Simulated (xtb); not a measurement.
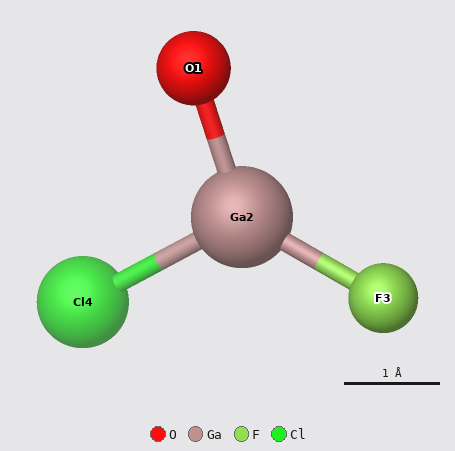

Figure 1. The input geometry (ball-and-stick view, seen at a tilt; atoms are numbered from 1 in the order of the input). Sticks mark near contacts. Bond lengths as drawn: Cl–Ga 2.12 Å, F–Ga 1.74 Å and Ga–O 1.68 Å.

**Frequency calculation of GaClOF**

System: GaClOF, multiplicity 2.
Method: GFN2-xTB (xtb 6.7.1 later snapshot).

The geometry was optimised with GFN2-xTB.

### Input file (start.xyz)
```
4

O      0.859630     0.891300     1.163370
Ga     0.118270    -0.144420     0.065150
F      0.339450    -1.823470    -0.321670
Cl    -1.317360     1.076600    -0.906850
```

### File detailed.inp
```
$hess
   sccacc=30
$end
```

Machine: 1 thread of Arm Neoverse V2, 128 GiB of memory available, shared host.

Command:
```bash
xtb start.xyz --hess --input detailed.inp -u 1 > xtb.out
```

### Log
```
* xtb version 6.7.1
   ID    Z sym.   atoms
    1    8 O      1
    2   31 Ga     2
    3    9 F      3
    4   17 Cl     4

           -------------------------------------------------
          |                Calculation Setup                |
           -------------------------------------------------

          program call               : xtb start.xyz --hess --input detailed.inp -u 1
          coordinate file            : start.xyz
          omp threads                :                     1

           -------------------------------------------------
          |                 G F N 2 - x T B                 |
           -------------------------------------------------

      * Hamiltonian:
        H0-scaling (s, p, d)           1.850000    2.230000    2.230000
        zeta-weighting                 0.500000
      * Dispersion:
        s8                             2.700000
        a1                             0.520000
        a2                             5.000000
        s9                             5.000000
      * Repulsion:
        kExp                           1.500000    1.000000
        rExp                           1.000000
      * Coulomb:
        alpha                          2.000000
        third order                    shell-resolved
        anisotropic                    true
        a3                             3.000000
        a5                             4.000000
        cn-shift                       1.200000
        cn-exp                         4.000000
        max-rad                        5.000000

          ...................................................
          :                      SETUP                      :
          :.................................................:
          :  # basis functions                  28          :
          :  # atomic orbitals                  26          :
          :  # shells                           10          :
          :  # electrons                        23          :
          :  max. iterations                   250          :
          :  Hamiltonian                  GFN2-xTB          :
          :  restarted?                      false          :
          :  GBSA solvation                  false          :
          :  PC potential                    false          :
          :  electronic temp.          300.0000000     K    :
          :  accuracy                    1.0000000          :
          :  -> integral cutoff          0.2500000E+02      :
          :  -> integral neglect         0.1000000E-07      :
          :  -> SCF convergence          0.1000000E-05 Eh   :
          :  -> wf. convergence          0.1000000E-03 e    :
          :  Broyden damping             0.4000000          :
          :  net charge                          0          :
          :  unpaired electrons                  1          :
          ...................................................

 iter      E             dE          RMSdq      gap      omega  full diag
   1    -14.4999732 -0.145000E+02  0.187E+01    3.84       0.0  T
   2    -14.4619942  0.379790E-01  0.113E+01    3.29       1.0  T
   3    -14.3517015  0.110293E+00  0.117E+01    3.82       1.0  T
   4    -14.5819800 -0.230278E+00  0.440E+00    4.00       1.0  T
   5    -14.5792724  0.270761E-02  0.322E+00    4.03       1.0  T
   6    -14.5805115 -0.123913E-02  0.196E+00    4.04       1.0  T
   7    -14.5851506 -0.463905E-02  0.794E-01    4.06       1.0  T
   8    -14.5856852 -0.534649E-03  0.392E-01    4.05       1.0  T
   9    -14.5859656 -0.280401E-03  0.113E-01    4.05       1.0  T
  10    -14.5859628  0.281523E-05  0.588E-02    4.05       1.0  T
  11    -14.5859670 -0.417593E-05  0.122E-02    4.05       4.1  T
  12    -14.5859672 -0.159580E-06  0.514E-03    4.04       9.7  T
  13    -14.5859672 -0.214486E-07  0.102E-02    4.04       4.9  T
  14    -14.5859672 -0.906976E-08  0.255E-03    4.04      19.6  T
  15    -14.5859672  0.280205E-08  0.310E-03    4.04      16.1  T
  16    -14.5859672 -0.462570E-08  0.297E-04    4.04     168.6  T
  17    -14.5859672  0.314238E-11  0.255E-04    4.04     196.2  T

   *** convergence criteria satisfied after 17 iterations ***

         #    Occupation            Energy/Eh            Energy/eV
      -------------------------------------------------------------
         1        2.0000           -1.1235043             -30.5721
       ...           ...                  ...                  ...
         6        2.0000           -0.5356904             -14.5769
         7        2.0000           -0.5299131             -14.4197
         8        2.0000           -0.5249991             -14.2860
         9        2.0000           -0.5189740             -14.1220
        10        2.0000           -0.5181844             -14.1005
        11        1.9992           -0.5129699             -13.9586
        12        1.0008           -0.4994891             -13.5918 (HOMO)
        13                         -0.3508400              -9.5468 (LUMO)
        14                         -0.1460106              -3.9732
        15                         -0.0707195              -1.9244
        16                         -0.0656946              -1.7876
        17                         -0.0637548              -1.7349
       ...                                ...                  ...
        26                          1.1585510              31.5258
      -------------------------------------------------------------
                  HL-Gap            0.1486490 Eh            4.0449 eV
             Fermi-level           -0.4656956 Eh          -12.6722 eV

 SCC (total)                   0 d,  0 h,  0 min,  0.004 sec
 SCC setup                      ...        0 min,  0.000 sec (  1.347%)
 Dispersion                     ...        0 min,  0.000 sec (  0.451%)
 classical contributions        ...        0 min,  0.000 sec (  0.091%)
 integral evaluation            ...        0 min,  0.000 sec ( 12.843%)
 iterations                     ...        0 min,  0.002 sec ( 67.224%)
 molecular gradient             ...        0 min,  0.001 sec ( 16.475%)
 printout                       ...        0 min,  0.000 sec (  1.317%)

         :::::::::::::::::::::::::::::::::::::::::::::::::::::
         ::                     SUMMARY                     ::
         :::::::::::::::::::::::::::::::::::::::::::::::::::::
         :: total energy             -14.570937446372 Eh    ::
         :: gradient norm              0.000071054855 Eh/a0 ::
         :: HOMO-LUMO gap              4.044946050812 eV    ::
         ::.................................................::
         :: SCC energy               -14.585966876177 Eh    ::
         :: -> isotropic ES            0.046748206470 Eh    ::
         :: -> anisotropic ES          0.001761502960 Eh    ::
         :: -> anisotropic XC         -0.001927177607 Eh    ::
         :: -> dispersion             -0.002116035372 Eh    ::
         :: repulsion energy           0.015029429806 Eh    ::
         :: add. restraining           0.000000000000 Eh    ::
         :: total charge               0.000000000014 e     ::
         :::::::::::::::::::::::::::::::::::::::::::::::::::::

           -------------------------------------------------
          |                Numerical Hessian                |
           -------------------------------------------------
step length          :   0.00500
SCC accuracy         :  30.00000
Hessian scale factor :   1.00000
frozen atoms in %    :   0.00000    0
RMS gradient         :   0.00007
estimated CPU  time      0.00 min

writing file <hessian>, containing the non-mass-weighted Hessian matrix in atomic units (Eₕ/Bohr²).

 projected vibrational frequencies (cm⁻¹)
eigval :       -0.00    -0.00    -0.00     0.00     0.00     0.00
eigval :       93.98   122.39   138.09   303.89   468.19   639.13
           -------------------------------------------------
          |                Property Printout                |
           -------------------------------------------------

    * Orbital Energies and Occupations

         #    Occupation            Energy/Eh            Energy/eV
      -------------------------------------------------------------
         1        2.0000           -1.1235046             -30.5721
         2        2.0000           -0.8406403             -22.8750
         3        2.0000           -0.7122047             -19.3801
         4        2.0000           -0.6163236             -16.7710
         5        2.0000           -0.5389842             -14.6665
         6        2.0000           -0.5356903             -14.5769
         7        2.0000           -0.5299129             -14.4197
         8        2.0000           -0.5249992             -14.2860
         9        2.0000           -0.5189742             -14.1220
        10        2.0000           -0.5181837             -14.1005
        11        1.9992           -0.5129694             -13.9586
        12        1.0008           -0.4994886             -13.5918 (HOMO)
        13                         -0.3508398              -9.5468 (LUMO)
        14                         -0.1460106              -3.9732
        15                         -0.0707198              -1.9244
        16                         -0.0656949              -1.7876
        17                         -0.0637553              -1.7349
        18                         -0.0632723              -1.7217
        19                         -0.0581172              -1.5815
        20                         -0.0054811              -0.1491
        21                          0.0082525               0.2246
        22                          0.0432188               1.1760
        23                          0.0745435               2.0284
       ...                                ...                  ...
        26                          1.1585513              31.5258
      -------------------------------------------------------------
                  HL-Gap            0.1486488 Eh            4.0449 eV
             Fermi-level           -0.4656952 Eh          -12.6722 eV

     #   Z          covCN         q      C6AA      α(0)
     1   8          0.759    -0.202    18.138     5.708
     2  31          2.244     0.172   214.370    32.835
     3   9          0.693    -0.166    10.905     3.899
     4  17          0.792     0.196    93.376    14.782

 Mol. C6AA /au·bohr⁶  :        970.927824
 Mol. C8AA /au·bohr⁸  :      60420.682905
 Mol. α(0) /au        :         57.223321

Wiberg/Mayer (AO) data.
largest (>0.10) Wiberg bond orders for each atom

 ---------------------------------------------------------------------------
     #   Z sym  total        # sym  WBO       # sym  WBO       # sym  WBO
 ---------------------------------------------------------------------------
     1   8      2.066 --     2      1.492     4      0.438     3      0.136
     2  31      3.791 --     1      1.492     3      1.176     4      1.124
     3   9      1.409 --     2      1.176     1      0.136
     4  17      1.658 --     2      1.124     1      0.438
 ---------------------------------------------------------------------------

Topologies differ in total number of bonds
Writing topology from bond orders to xtbtopo.mol

molecular dipole:
                 x           y           z       tot (Debye)
 q only:       -0.886       0.584      -0.659
   full:       -0.898       0.273      -0.781       3.104
molecular quadrupole (traceless):
                xx          xy          yy          xz          yz          zz
 q only:        1.714      -1.788      -1.803       0.278      -2.682       0.089
  q+dip:        1.840      -1.776      -1.967      -0.353      -3.009       0.127
   full:        3.049      -1.223      -4.179      -1.803      -4.297       1.130

           -------------------------------------------------
          |               Frequency Printout                |
           -------------------------------------------------
 projected vibrational frequencies (cm⁻¹)
Molecule has the following symmetry elements: (sigma)
It seems to be the Cs point group
eigval :       -0.00    -0.00    -0.00     0.00     0.00     0.00
eigval :       93.98   122.39   138.09   303.89   468.19   639.13
 reduced masses (amu)
    1:     33.38    2:     18.61    3:     26.09    4:     35.38    5:     23.85    6:     35.61
    7:     24.32    8:     20.15    9:     27.17   10:     37.80   11:     21.36   12:     19.25
 IR intensities (km·mol⁻¹)
    1:      2.55    2:     34.22    3:     10.49    4:      0.01    5:      7.98    6:     48.61
    7:     18.02    8:    164.35    9:     38.03   10:    301.37   11:     58.40   12:     39.03
 Raman intensities (Ä⁴*amu⁻¹)
    1:      0.00    2:      0.00    3:      0.00    4:      0.00    5:      0.00    6:      0.00
    7:      0.00    8:      0.00    9:      0.00   10:      0.00   11:      0.00   12:      0.00
 output can be read by thermo (or use thermo option).
 writing <g98.out> molden fake output.
 recommended (thermochemical) frequency scaling factor: 1.0
           -------------------------------------------------
          |             Thermodynamic Functions             |
           -------------------------------------------------

cs  symmetry found (for desy threshold:  0.10E+00) used in thermo

          ...................................................
          :                      SETUP                      :
          :.................................................:
          :  # frequencies                           6      :
          :  # imaginary freq.                       0      :
          :  linear?                             false      :
          :  only rotor calc.                    false      :
          :  symmetry                               cs      :
          :  rotational number                       1      :
          :  scaling factor                  1.0000000      :
          :  rotor cutoff                   50.0000000 cm⁻¹ :
          :  imag. cutoff                  -20.0000000 cm⁻¹ :
          :.................................................:

    mode    ω/cm⁻¹     T·S(HO)/kcal·mol⁻¹    T·S(FR)/kcal·mol⁻¹   T·S(vib)
   ------------------------------------------------------------------------
       1     93.98    -1.06600 ( 92.58%)    -0.86926 (  7.42%)    -1.05141
       2    122.39    -0.91301 ( 97.29%)    -0.79110 (  2.71%)    -0.90971
       3    138.09    -0.84380 ( 98.31%)    -0.75538 (  1.69%)    -0.84231
   ------------------------------------------------------------------------

   temp. (K)  partition function   enthalpy   heat capacity  entropy
                                   cal/mol     cal/K/mol   cal/K/mol   J/K/mol
 298.15  VIB   19.2                 1824.054      9.624     11.928
         ROT  0.136E+06              888.727      2.981     26.476
         INT  0.262E+07             2712.782     12.604     38.404
         TR   0.508E+26             1481.212      4.968     40.725
         TOT                        4193.9939    17.5723    79.1285   331.0737

       T/K    H(0)-H(T)+PV         H(T)/Eh          T*S/Eh         G(T)/Eh
   ------------------------------------------------------------------------
    298.15    0.668355E-02    0.107061E-01    0.375965E-01   -0.268904E-01
   ------------------------------------------------------------------------

         :::::::::::::::::::::::::::::::::::::::::::::::::::::
         ::                  THERMODYNAMIC                  ::
         :::::::::::::::::::::::::::::::::::::::::::::::::::::
         :: total free energy         -14.597827884813 Eh   ::
         ::.................................................::
         :: total energy              -14.570937446328 Eh   ::
         :: zero point energy           0.004022518550 Eh   ::
         :: G(RRHO) w/o ZPVE           -0.030912957036 Eh   ::
         :: G(RRHO) contrib.           -0.026890438485 Eh   ::
         :::::::::::::::::::::::::::::::::::::::::::::::::::::

           -------------------------------------------------
          | TOTAL ENERGY              -14.570937446328 Eh   |
          | TOTAL ENTHALPY            -14.560231373038 Eh   |
          | TOTAL FREE ENERGY         -14.597827884813 Eh   |
          | GRADIENT NORM               0.000070787024 Eh/α |
          | HOMO-LUMO GAP               4.044940622937 eV   |
           -------------------------------------------------

------------------------------------------------------------------------
------------------------------------------------------------------------
 total:
 *  cpu-time:     0 d,  0 h,  0 min,  0.043 sec
 * ratio c/w:     1.000 speedup
 SCF:
 *  cpu-time:     0 d,  0 h,  0 min,  0.004 sec
 * ratio c/w:     1.000 speedup
 analytical hessian:
 *  cpu-time:     0 d,  0 h,  0 min,  0.033 sec
 * ratio c/w:     1.000 speedup
```

### File vibspectrum
```
$vibrational spectrum
#  mode     symmetry     wave number   IR intensity    selection rules
#                         cm**(-1)      (km*mol⁻¹)        IR
     1                      -0.00         0.00000          -
     2                      -0.00         0.00000          -
     3                      -0.00         0.00000          -
     4                       0.00         0.00000          -
     5                       0.00         0.00000          -
     6                       0.00         0.00000          -
     7        a             93.98        18.02301         YES
     8        a            122.39       164.34553         YES
     9        a            138.09        38.03055         YES
    10        a            303.89       301.37049         YES
    11        a            468.19        58.40029         YES
    12        a            639.13        39.02804         YES
$end
```

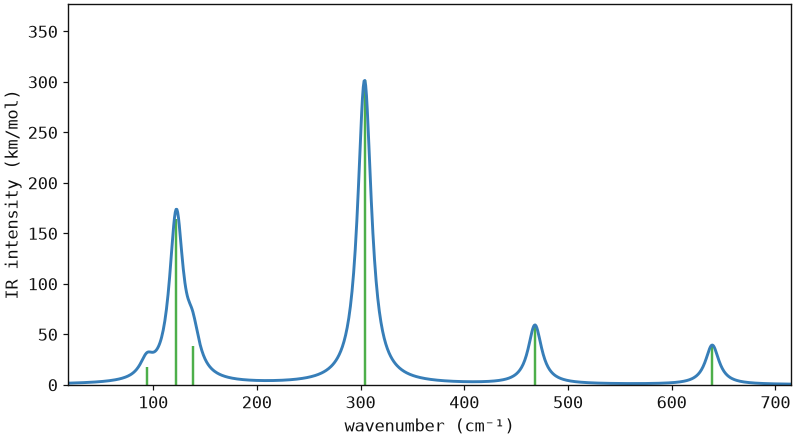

Figure 2. Harmonic infrared spectrum, unscaled: sticks (degenerate modes added up, dark ones marked on the axis) with a Lorentzian envelope of 16 cm⁻¹ full width, scaled to the tallest stick. 6 modes from 94 to 639 cm⁻¹, none imaginary. The strongest line is at 304 cm⁻¹ (301 km/mol). All modes, in cm⁻¹ (km/mol): 94 (18.0), 122 (164), 138 (38), 304 (301), 468 (58), 639 (39).

### Results in brief

| quantity | value |
| --- | --- |
| outcome | converged |
| electrons treated | 23 |
| total energy | −14.570937 hartree |
| dispersion energy | −0.002116 hartree |
| basis functions | 28 |
| zero-point energy | 0.004023 hartree |
| dipole moment | 3.10 D |
| wavenumbers, lowest and highest | 94 and 639 cm⁻¹ |
| peak memory | 0.073 GiB |

Settings chosen away from the usual ones: method = gfn2-xtb; task = frequencies; x = {"hess_scc_accuracy": 30}; geo = {"prev": "A"}. These settings are looser than, or depart from, a standard set-up, so the numbers are not reference values for this system. The record of the run, not the program, notes: no spin polarisation: high-spin states lie too high.
